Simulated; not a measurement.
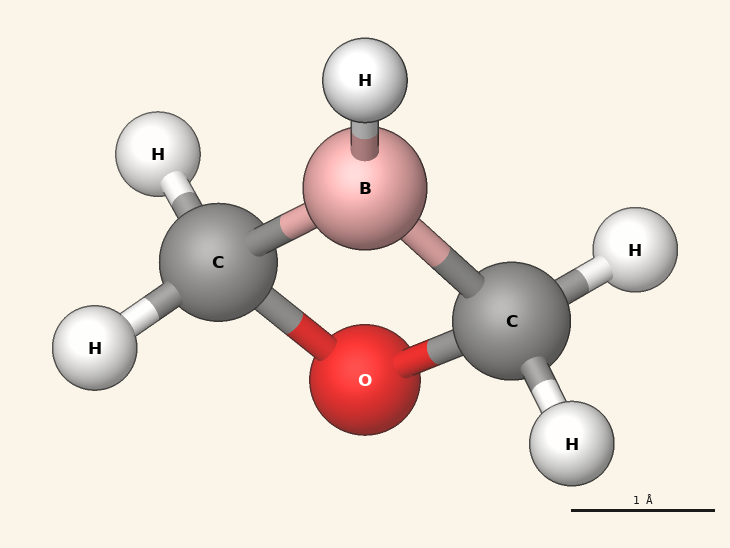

(Drawn from a calculation with the program.)

The picture shows a molecular structure as a ball-and-stick model. Every bond is drawn as one stick, whatever its order.

Describe the molecule.

Formula C₂H₅BO. This geometry has C2v symmetry. Coordination, clear cases only: 1 O bent.

The run behind this (9 atoms in its input) took 9 s of wall time on 2 threads of Arm Neoverse V1. The host was shared with other jobs. The program was a development build.
